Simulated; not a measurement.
AlH$_{2}$Cl$_{3}$: molecular dynamics (part 1 of 5)

AlH$_{2}$Cl$_{3}$, computed with RHF/6-31G*.

It belongs to a series of runs on one base structure; here: dynamics from the highest image of the converged band. Figures and captions count atoms from 1; the log counts them from 0 in places.

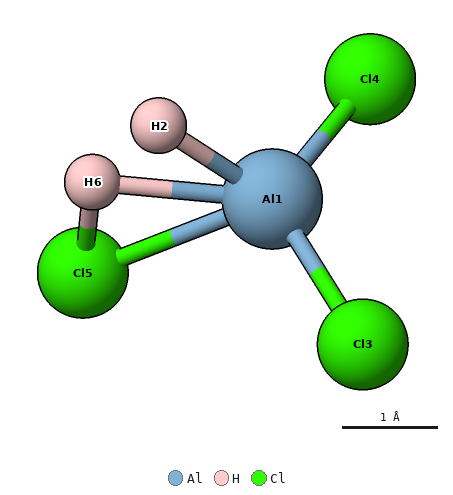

**Figure 1.** The starting structure (ball-and-stick view, seen at a tilt; atoms are numbered from 1 in the order of the input). Sticks mark near contacts. Bond lengths as drawn: Al–Cl 2.09 to 2.36 Å, Al–H 1.67 to 1.91 Å and Cl–H 1.48 Å.

The input:
```yaml
crystal:
  periodic: [false, false, false]
  atoms:
    - { symbol: Al, position_ang: [0.054003, -0.296147, -0.037964] }
    - { symbol: H, position_ang: [-0.021517, 0.205018, 1.555365] }
    - { symbol: Cl, position_ang: [1.936742, -0.047647, -0.905201] }
    - { symbol: Cl, position_ang: [-1.713149, 0.023389, -1.103455] }
    - { symbol: Cl, position_ang: [-0.051946, -2.31597, 1.169198] }
    - { symbol: H, position_ang: [-0.055035, -0.949444, 1.750058] }
basis:
  gaussian: { orbitals: "6-31G*" }
hamiltonian:
  xc: hf
md:
  timestep: 0.5
  n_steps: 200
  ensemble: nve
  temperature: 100.0
  initial_velocities: maxwell_boltzmann
  seed: 9912
```

Machine: 1 thread of Intel Xeon (Granite Rapids), 32 GiB of memory available, shared host.

Run as:
```bash
dft run input.yaml --threads 1 --pin off --max-ram 2048MiB --backend cpu --events-out ev --progress --plain --runs-dir out
```

The program's output:
```
Engine: dft, x86_64-unknown-linux-gnu
Functional definition: HF
  exchange = exact_x
  correlation = 0
805 factors; integrals over basis functions are off by at most 5.5e-4 eV
mean field evaluation 1: about -44125.1349 eV, gradient 1.9e1 eV
mean field evaluation 2: about -44125.1779 eV, gradient 2.0e1 eV
mean field evaluation 4: about -44126.5531 eV, gradient 1.4e0 eV
mean field evaluation 8: about -44126.5661 eV, gradient 1.5e-3 eV
mean field -44126.56614812 eV, -1621.6213958826 hartree, gradient 3.0e-5 eV, S^2 0.000000; 0 other end points of the search recorded, 0 dependent functions left out
the calculation of the forces begins
reference -44126.56614812 eV, -1621.6213958826 hartree; 33, 33 occupied and 47, 47 virtual orbitals, 805 factors
md step     0: t =     0.00 fs  T =   100.0 K  F+E_penalty+E_count = -44126.56614812 eV  E_kin = 0.051704 eV  conserved = -44126.51444412 eV  (31 SCF iters)
these checks for a lower state are left out or cut short: starts, cluster_reference, orbital_swaps, neighbouring_geometries, increment
805 factors; integrals over basis functions are off by at most 5.6e-4 eV
mean field evaluation 16: about -44126.5660 eV, gradient 1.9e-5 eV
mean field -44126.56602535 eV, -1621.6213913708 hartree, gradient 1.9e-5 eV, S^2 0.000000; 0 other end points of the search recorded, 0 dependent functions left out
the calculation of the forces begins
reference -44126.56602535 eV, -1621.6213913708 hartree; 33, 33 occupied and 47, 47 virtual orbitals, 805 factors
md step     1: t =     0.50 fs  T =    99.8 K  F+E_penalty+E_count = -44126.56602535 eV  E_kin = 0.051581 eV  conserved = -44126.51444407 eV  (25 SCF iters)
[... from here on the SCF iterations and repeated set-up lines of each step are left out, up to the last step ...]
md step     2: t =     1.00 fs  T =    99.4 K  F+E_penalty+E_count = -44126.56584063 eV  E_kin = 0.051399 eV  conserved = -44126.51444186 eV  (26 SCF iters)
md step     3: t =     1.50 fs  T =    99.0 K  F+E_penalty+E_count = -44126.56563309 eV  E_kin = 0.051196 eV  conserved = -44126.51443751 eV  (25 SCF iters)
md step     4: t =     2.00 fs  T =    98.7 K  F+E_penalty+E_count = -44126.56547671 eV  E_kin = 0.051045 eV  conserved = -44126.51443121 eV  (26 SCF iters)
md step     5: t =     2.50 fs  T =    98.7 K  F+E_penalty+E_count = -44126.56547754 eV  E_kin = 0.051055 eV  conserved = -44126.51442290 eV  (26 SCF iters)
md step     6: t =     3.00 fs  T =    99.3 K  F+E_penalty+E_count = -44126.56577191 eV  E_kin = 0.051359 eV  conserved = -44126.51441300 eV  (26 SCF iters)
md step     7: t =     3.50 fs  T =   100.8 K  F+E_penalty+E_count = -44126.56652311 eV  E_kin = 0.052121 eV  conserved = -44126.51440195 eV  (26 SCF iters)
md step     8: t =     4.00 fs  T =   103.5 K  F+E_penalty+E_count = -44126.56791803 eV  E_kin = 0.053528 eV  conserved = -44126.51438985 eV  (26 SCF iters)
md step     9: t =     4.50 fs  T =   107.9 K  F+E_penalty+E_count = -44126.57016387 eV  E_kin = 0.055787 eV  conserved = -44126.51437709 eV  (31 SCF iters)
md step    10: t =     5.00 fs  T =   114.3 K  F+E_penalty+E_count = -44126.57348288 eV  E_kin = 0.059119 eV  conserved = -44126.51436430 eV  (31 SCF iters)
md step    11: t =     5.50 fs  T =   123.3 K  F+E_penalty+E_count = -44126.57810444 eV  E_kin = 0.063752 eV  conserved = -44126.51435240 eV  (31 SCF iters)
md step    12: t =     6.00 fs  T =   135.2 K  F+E_penalty+E_count = -44126.58425295 eV  E_kin = 0.069910 eV  conserved = -44126.51434279 eV  (31 SCF iters)
md step    13: t =     6.50 fs  T =   150.5 K  F+E_penalty+E_count = -44126.59212952 eV  E_kin = 0.077792 eV  conserved = -44126.51433748 eV  (30 SCF iters)
md step    14: t =     7.00 fs  T =   169.3 K  F+E_penalty+E_count = -44126.60188550 eV  E_kin = 0.087547 eV  conserved = -44126.51433835 eV  (31 SCF iters)
md step    15: t =     7.50 fs  T =   191.9 K  F+E_penalty+E_count = -44126.61359240 eV  E_kin = 0.099244 eV  conserved = -44126.51434844 eV  (31 SCF iters)
md step    16: t =     8.00 fs  T =   218.2 K  F+E_penalty+E_count = -44126.62720768 eV  E_kin = 0.112839 eV  conserved = -44126.51436898 eV  (31 SCF iters)
md step    17: t =     8.50 fs  T =   247.9 K  F+E_penalty+E_count = -44126.64255663 eV  E_kin = 0.128157 eV  conserved = -44126.51439987 eV  (31 SCF iters)
md step    18: t =     9.00 fs  T =   280.3 K  F+E_penalty+E_count = -44126.65934113 eV  E_kin = 0.144905 eV  conserved = -44126.51443605 eV  (30 SCF iters)
md step    19: t =     9.50 fs  T =   314.7 K  F+E_penalty+E_count = -44126.67720416 eV  E_kin = 0.162735 eV  conserved = -44126.51446929 eV  (30 SCF iters)
md step    20: t =    10.00 fs  T =   350.8 K  F+E_penalty+E_count = -44126.69584937 eV  E_kin = 0.181361 eV  conserved = -44126.51448819 eV  (31 SCF iters)
md step    21: t =    10.50 fs  T =   388.2 K  F+E_penalty+E_count = -44126.71519689 eV  E_kin = 0.200714 eV  conserved = -44126.51448264 eV  (33 SCF iters)
md step    22: t =    11.00 fs  T =   427.5 K  F+E_penalty+E_count = -44126.73550793 eV  E_kin = 0.221056 eV  conserved = -44126.51445182 eV  (30 SCF iters)
md step    23: t =    11.50 fs  T =   469.9 K  F+E_penalty+E_count = -44126.75737584 eV  E_kin = 0.242967 eV  conserved = -44126.51440893 eV  (31 SCF iters)
md step    24: t =    12.00 fs  T =   516.7 K  F+E_penalty+E_count = -44126.78151228 eV  E_kin = 0.267132 eV  conserved = -44126.51438057 eV  (30 SCF iters)
md step    25: t =    12.50 fs  T =   568.5 K  F+E_penalty+E_count = -44126.80835214 eV  E_kin = 0.293956 eV  conserved = -44126.51439583 eV  (30 SCF iters)
md step    26: t =    13.00 fs  T =   625.0 K  F+E_penalty+E_count = -44126.83763996 eV  E_kin = 0.323170 eV  conserved = -44126.51447000 eV  (30 SCF iters)
md step    27: t =    13.50 fs  T =   684.0 K  F+E_penalty+E_count = -44126.86823320 eV  E_kin = 0.353640 eV  conserved = -44126.51459335 eV  (30 SCF iters)
md step    28: t =    14.00 fs  T =   741.8 K  F+E_penalty+E_count = -44126.89827895 eV  E_kin = 0.383546 eV  conserved = -44126.51473279 eV  (30 SCF iters)
md step    29: t =    14.50 fs  T =   794.7 K  F+E_penalty+E_count = -44126.92572597 eV  E_kin = 0.410878 eV  conserved = -44126.51484788 eV  (30 SCF iters)
md step    30: t =    15.00 fs  T =   839.5 K  F+E_penalty+E_count = -44126.94894403 eV  E_kin = 0.434036 eV  conserved = -44126.51490773 eV  (30 SCF iters)
md step    31: t =    15.50 fs  T =   874.8 K  F+E_penalty+E_count = -44126.96718866 eV  E_kin = 0.452286 eV  conserved = -44126.51490234 eV  (30 SCF iters)
md step    32: t =    16.00 fs  T =   901.1 K  F+E_penalty+E_count = -44126.98074920 eV  E_kin = 0.465907 eV  conserved = -44126.51484176 eV  (30 SCF iters)
md step    33: t =    16.50 fs  T =   920.7 K  F+E_penalty+E_count = -44126.99078341 eV  E_kin = 0.476034 eV  conserved = -44126.51474913 eV  (31 SCF iters)
md step    34: t =    17.00 fs  T =   936.7 K  F+E_penalty+E_count = -44126.99894786 eV  E_kin = 0.484297 eV  conserved = -44126.51465110 eV  (29 SCF iters)
md step    35: t =    17.50 fs  T =   952.3 K  F+E_penalty+E_count = -44127.00696612 eV  E_kin = 0.492395 eV  conserved = -44126.51457081 eV  (30 SCF iters)
md step    36: t =    18.00 fs  T =   970.4 K  F+E_penalty+E_count = -44127.01624520 eV  E_kin = 0.501720 eV  conserved = -44126.51452475 eV  (30 SCF iters)
md step    37: t =    18.50 fs  T =   992.3 K  F+E_penalty+E_count = -44127.02760091 eV  E_kin = 0.513080 eV  conserved = -44126.51452073 eV  (31 SCF iters)
md step    38: t =    19.00 fs  T =  1018.4 K  F+E_penalty+E_count = -44127.04111941 eV  E_kin = 0.526561 eV  conserved = -44126.51455825 eV  (30 SCF iters)
md step    39: t =    19.50 fs  T =  1047.4 K  F+E_penalty+E_count = -44127.05615863 eV  E_kin = 0.541530 eV  conserved = -44126.51462836 eV  (31 SCF iters)
md step    40: t =    20.00 fs  T =  1076.9 K  F+E_penalty+E_count = -44127.07148926 eV  E_kin = 0.556775 eV  conserved = -44126.51471451 eV  (30 SCF iters)
md step    41: t =    20.50 fs  T =  1103.9 K  F+E_penalty+E_count = -44127.08556419 eV  E_kin = 0.570771 eV  conserved = -44126.51479321 eV  (30 SCF iters)
md step    42: t =    21.00 fs  T =  1125.7 K  F+E_penalty+E_count = -44127.09689114 eV  E_kin = 0.582052 eV  conserved = -44126.51483945 eV  (30 SCF iters)
md step    43: t =    21.50 fs  T =  1140.3 K  F+E_penalty+E_count = -44127.10443638 eV  E_kin = 0.589603 eV  conserved = -44126.51483323 eV  (33 SCF iters)
md step    44: t =    22.00 fs  T =  1147.3 K  F+E_penalty+E_count = -44127.10794881 eV  E_kin = 0.593180 eV  conserved = -44126.51476924 eV  (30 SCF iters)
md step    45: t =    22.50 fs  T =  1147.7 K  F+E_penalty+E_count = -44127.10806290 eV  E_kin = 0.593400 eV  conserved = -44126.51466323 eV  (30 SCF iters)
md step    46: t =    23.00 fs  T =  1144.1 K  F+E_penalty+E_count = -44127.10608510 eV  E_kin = 0.591535 eV  conserved = -44126.51455006 eV  (30 SCF iters)
md step    47: t =    23.50 fs  T =  1139.2 K  F+E_penalty+E_count = -44127.10349565 eV  E_kin = 0.589025 eV  conserved = -44126.51447055 eV  (30 SCF iters)
md step    48: t =    24.00 fs  T =  1135.1 K  F+E_penalty+E_count = -44127.10136173 eV  E_kin = 0.586910 eV  conserved = -44126.51445125 eV  (30 SCF iters)
md step    49: t =    24.50 fs  T =  1132.3 K  F+E_penalty+E_count = -44127.09994941 eV  E_kin = 0.585458 eV  conserved = -44126.51449124 eV  (30 SCF iters)
md step    50: t =    25.00 fs  T =  1129.8 K  F+E_penalty+E_count = -44127.09873352 eV  E_kin = 0.584171 eV  conserved = -44126.51456294 eV  (30 SCF iters)
md step    51: t =    25.50 fs  T =  1126.0 K  F+E_penalty+E_count = -44127.09678901 eV  E_kin = 0.582162 eV  conserved = -44126.51462732 eV  (30 SCF iters)
md step    52: t =    26.00 fs  T =  1119.2 K  F+E_penalty+E_count = -44127.09334199 eV  E_kin = 0.578688 eV  conserved = -44126.51465410 eV  (30 SCF iters)
md step    53: t =    26.50 fs  T =  1109.3 K  F+E_penalty+E_count = -44127.08820270 eV  E_kin = 0.573570 eV  conserved = -44126.51463281 eV  (30 SCF iters)
md step    54: t =    27.00 fs  T =  1097.3 K  F+E_penalty+E_count = -44127.08191315 eV  E_kin = 0.567342 eV  conserved = -44126.51457137 eV  (30 SCF iters)
md step    55: t =    27.50 fs  T =  1085.2 K  F+E_penalty+E_count = -44127.07560814 eV  E_kin = 0.561118 eV  conserved = -44126.51449052 eV  (30 SCF iters)
md step    56: t =    28.00 fs  T =  1075.9 K  F+E_penalty+E_count = -44127.07068945 eV  E_kin = 0.556275 eV  conserved = -44126.51441407 eV  (31 SCF iters)
md step    57: t =    28.50 fs  T =  1071.7 K  F+E_penalty+E_count = -44127.06844937 eV  E_kin = 0.554087 eV  conserved = -44126.51436198 eV  (30 SCF iters)
md step    58: t =    29.00 fs  T =  1074.2 K  F+E_penalty+E_count = -44127.06974746 eV  E_kin = 0.555400 eV  conserved = -44126.51434780 eV  (31 SCF iters)
md step    59: t =    29.50 fs  T =  1083.9 K  F+E_penalty+E_count = -44127.07479719 eV  E_kin = 0.560421 eV  conserved = -44126.51437666 eV  (31 SCF iters)
md step    60: t =    30.00 fs  T =  1099.8 K  F+E_penalty+E_count = -44127.08309087 eV  E_kin = 0.568646 eV  conserved = -44126.51444452 eV  (30 SCF iters)
md step    61: t =    30.50 fs  T =  1119.7 K  F+E_penalty+E_count = -44127.09347466 eV  E_kin = 0.578937 eV  conserved = -44126.51453794 eV  (31 SCF iters)
md step    62: t =    31.00 fs  T =  1140.6 K  F+E_penalty+E_count = -44127.10437652 eV  E_kin = 0.589742 eV  conserved = -44126.51463479 eV  (31 SCF iters)
md step    63: t =    31.50 fs  T =  1159.4 K  F+E_penalty+E_count = -44127.11417240 eV  E_kin = 0.599466 eV  conserved = -44126.51470636 eV  (31 SCF iters)
md step    64: t =    32.00 fs  T =  1173.8 K  F+E_penalty+E_count = -44127.12164130 eV  E_kin = 0.606915 eV  conserved = -44126.51472627 eV  (30 SCF iters)
md step    65: t =    32.50 fs  T =  1183.1 K  F+E_penalty+E_count = -44127.12638781 eV  E_kin = 0.611709 eV  conserved = -44126.51467931 eV  (33 SCF iters)
md step    66: t =    33.00 fs  T =  1188.5 K  F+E_penalty+E_count = -44127.12906885 eV  E_kin = 0.614495 eV  conserved = -44126.51457413 eV  (30 SCF iters)
md step    67: t =    33.50 fs  T =  1193.0 K  F+E_penalty+E_count = -44127.13125253 eV  E_kin = 0.616807 eV  conserved = -44126.51444596 eV  (30 SCF iters)
md step    68: t =    34.00 fs  T =  1200.1 K  F+E_penalty+E_count = -44127.13486768 eV  E_kin = 0.620521 eV  conserved = -44126.51434643 eV  (30 SCF iters)
md step    69: t =    34.50 fs  T =  1212.9 K  F+E_penalty+E_count = -44127.14141415 eV  E_kin = 0.627095 eV  conserved = -44126.51431947 eV  (30 SCF iters)
md step    70: t =    35.00 fs  T =  1231.9 K  F+E_penalty+E_count = -44127.15129727 eV  E_kin = 0.636920 eV  conserved = -44126.51437703 eV  (31 SCF iters)
md step    71: t =    35.50 fs  T =  1255.5 K  F+E_penalty+E_count = -44127.16364092 eV  E_kin = 0.649149 eV  conserved = -44126.51449232 eV  (31 SCF iters)
md step    72: t =    36.00 fs  T =  1280.5 K  F+E_penalty+E_count = -44127.17668149 eV  E_kin = 0.662066 eV  conserved = -44126.51461530 eV  (31 SCF iters)
md step    73: t =    36.50 fs  T =  1303.2 K  F+E_penalty+E_count = -44127.18852016 eV  E_kin = 0.673821 eV  conserved = -44126.51469900 eV  (31 SCF iters)
md step    74: t =    37.00 fs  T =  1321.2 K  F+E_penalty+E_count = -44127.19784561 eV  E_kin = 0.683127 eV  conserved = -44126.51471891 eV  (31 SCF iters)
md step    75: t =    37.50 fs  T =  1333.8 K  F+E_penalty+E_count = -44127.20432541 eV  E_kin = 0.689648 eV  conserved = -44126.51467753 eV  (31 SCF iters)
md step    76: t =    38.00 fs  T =  1342.2 K  F+E_penalty+E_count = -44127.20858389 eV  E_kin = 0.693987 eV  conserved = -44126.51459687 eV  (32 SCF iters)
md step    77: t =    38.50 fs  T =  1348.8 K  F+E_penalty+E_count = -44127.21187295 eV  E_kin = 0.697367 eV  conserved = -44126.51450642 eV  (31 SCF iters)
md step    78: t =    39.00 fs  T =  1356.1 K  F+E_penalty+E_count = -44127.21561425 eV  E_kin = 0.701181 eV  conserved = -44126.51443298 eV  (25 SCF iters)
md step    79: t =    39.50 fs  T =  1366.6 K  F+E_penalty+E_count = -44127.22096914 eV  E_kin = 0.706572 eV  conserved = -44126.51439676 eV  (25 SCF iters)
md step    80: t =    40.00 fs  T =  1381.2 K  F+E_penalty+E_count = -44127.22852340 eV  E_kin = 0.714117 eV  conserved = -44126.51440647 eV  (24 SCF iters)
md step    81: t =    40.50 fs  T =  1399.7 K  F+E_penalty+E_count = -44127.23813701 eV  E_kin = 0.723677 eV  conserved = -44126.51445997 eV  (25 SCF iters)
md step    82: t =    41.00 fs  T =  1420.4 K  F+E_penalty+E_count = -44127.24897010 eV  E_kin = 0.734424 eV  conserved = -44126.51454617 eV  (25 SCF iters)
md step    83: t =    41.50 fs  T =  1441.0 K  F+E_penalty+E_count = -44127.25967975 eV  E_kin = 0.745037 eV  conserved = -44126.51464245 eV  (25 SCF iters)
md step    84: t =    42.00 fs  T =  1458.4 K  F+E_penalty+E_count = -44127.26878142 eV  E_kin = 0.754062 eV  conserved = -44126.51471965 eV  (25 SCF iters)
md step    85: t =    42.50 fs  T =  1470.6 K  F+E_penalty+E_count = -44127.27511115 eV  E_kin = 0.760363 eV  conserved = -44126.51474851 eV  (32 SCF iters)
md step    86: t =    43.00 fs  T =  1476.8 K  F+E_penalty+E_count = -44127.27827411 eV  E_kin = 0.763563 eV  conserved = -44126.51471160 eV  (25 SCF iters)
md step    87: t =    43.50 fs  T =  1478.2 K  F+E_penalty+E_count = -44127.27889940 eV  E_kin = 0.764284 eV  conserved = -44126.51461498 eV  (25 SCF iters)
md step    88: t =    44.00 fs  T =  1477.7 K  F+E_penalty+E_count = -44127.27852530 eV  E_kin = 0.764032 eV  conserved = -44126.51449295 eV  (25 SCF iters)
md step    89: t =    44.50 fs  T =  1478.9 K  F+E_penalty+E_count = -44127.27905765 eV  E_kin = 0.764660 eV  conserved = -44126.51439748 eV  (33 SCF iters)
md step    90: t =    45.00 fs  T =  1484.6 K  F+E_penalty+E_count = -44127.28197260 eV  E_kin = 0.767599 eV  conserved = -44126.51437330 eV  (24 SCF iters)
md step    91: t =    45.50 fs  T =  1495.4 K  F+E_penalty+E_count = -44127.28763850 eV  E_kin = 0.773205 eV  conserved = -44126.51443312 eV  (24 SCF iters)
md step    92: t =    46.00 fs  T =  1509.7 K  F+E_penalty+E_count = -44127.29512862 eV  E_kin = 0.780578 eV  conserved = -44126.51455015 eV  (24 SCF iters)
md step    93: t =    46.50 fs  T =  1524.0 K  F+E_penalty+E_count = -44127.30263520 eV  E_kin = 0.787963 eV  conserved = -44126.51467224 eV  (26 SCF iters)
md step    94: t =    47.00 fs  T =  1534.7 K  F+E_penalty+E_count = -44127.30825781 eV  E_kin = 0.793508 eV  conserved = -44126.51475000 eV  (32 SCF iters)
md step    95: t =    47.50 fs  T =  1539.5 K  F+E_penalty+E_count = -44127.31075696 eV  E_kin = 0.795997 eV  conserved = -44126.51475981 eV  (32 SCF iters)
md step    96: t =    48.00 fs  T =  1538.1 K  F+E_penalty+E_count = -44127.30994765 eV  E_kin = 0.795243 eV  conserved = -44126.51470505 eV  (33 SCF iters)
md step    97: t =    48.50 fs  T =  1531.9 K  F+E_penalty+E_count = -44127.30666019 eV  E_kin = 0.792050 eV  conserved = -44126.51460988 eV  (33 SCF iters)
md step    98: t =    49.00 fs  T =  1523.8 K  F+E_penalty+E_count = -44127.30237701 eV  E_kin = 0.787871 eV  conserved = -44126.51450599 eV  (25 SCF iters)
md step    99: t =    49.50 fs  T =  1516.9 K  F+E_penalty+E_count = -44127.29873968 eV  E_kin = 0.784318 eV  conserved = -44126.51442151 eV  (25 SCF iters)
md step   100: t =    50.00 fs  T =  1513.8 K  F+E_penalty+E_count = -44127.29709198 eV  E_kin = 0.782715 eV  conserved = -44126.51437669 eV  (24 SCF iters)
md step   101: t =    50.50 fs  T =  1515.9 K  F+E_penalty+E_count = -44127.29815137 eV  E_kin = 0.783771 eV  conserved = -44126.51438071 eV  (24 SCF iters)
md step   102: t =    51.00 fs  T =  1522.9 K  F+E_penalty+E_count = -44127.30185412 eV  E_kin = 0.787422 eV  conserved = -44126.51443169 eV  (25 SCF iters)
md step   103: t =    51.50 fs  T =  1533.5 K  F+E_penalty+E_count = -44127.30738289 eV  E_kin = 0.792866 eV  conserved = -44126.51451706 eV  (24 SCF iters)
md step   104: t =    52.00 fs  T =  1544.9 K  F+E_penalty+E_count = -44127.31337280 eV  E_kin = 0.798759 eV  conserved = -44126.51461391 eV  (25 SCF iters)
md step   105: t =    52.50 fs  T =  1554.2 K  F+E_penalty+E_count = -44127.31827841 eV  E_kin = 0.803585 eV  conserved = -44126.51469301 eV  (32 SCF iters)
md step   106: t =    53.00 fs  T =  1559.1 K  F+E_penalty+E_count = -44127.32084140 eV  E_kin = 0.806117 eV  conserved = -44126.51472476 eV  (32 SCF iters)
md step   107: t =    53.50 fs  T =  1558.6 K  F+E_penalty+E_count = -44127.32054724 eV  E_kin = 0.805856 eV  conserved = -44126.51469094 eV  (32 SCF iters)
md step   108: t =    54.00 fs  T =  1553.6 K  F+E_penalty+E_count = -44127.31789578 eV  E_kin = 0.803299 eV  conserved = -44126.51459665 eV  (32 SCF iters)
md step   109: t =    54.50 fs  T =  1547.0 K  F+E_penalty+E_count = -44127.31431214 eV  E_kin = 0.799837 eV  conserved = -44126.51447468 eV  (32 SCF iters)
md step   110: t =    55.00 fs  T =  1542.0 K  F+E_penalty+E_count = -44127.31163854 eV  E_kin = 0.797263 eV  conserved = -44126.51437563 eV  (31 SCF iters)
md step   111: t =    55.50 fs  T =  1541.5 K  F+E_penalty+E_count = -44127.31136533 eV  E_kin = 0.797021 eV  conserved = -44126.51434448 eV  (23 SCF iters)
md step   112: t =    56.00 fs  T =  1546.4 K  F+E_penalty+E_count = -44127.31395739 eV  E_kin = 0.799562 eV  conserved = -44126.51439574 eV  (31 SCF iters)
```

Cost: the run behind this (6 atoms in its input) took 3.5 min (wall time) on one thread of Intel Xeon 6975P-C (Granite Rapids). The machine was shared, so the time is rough. The program was a development build.
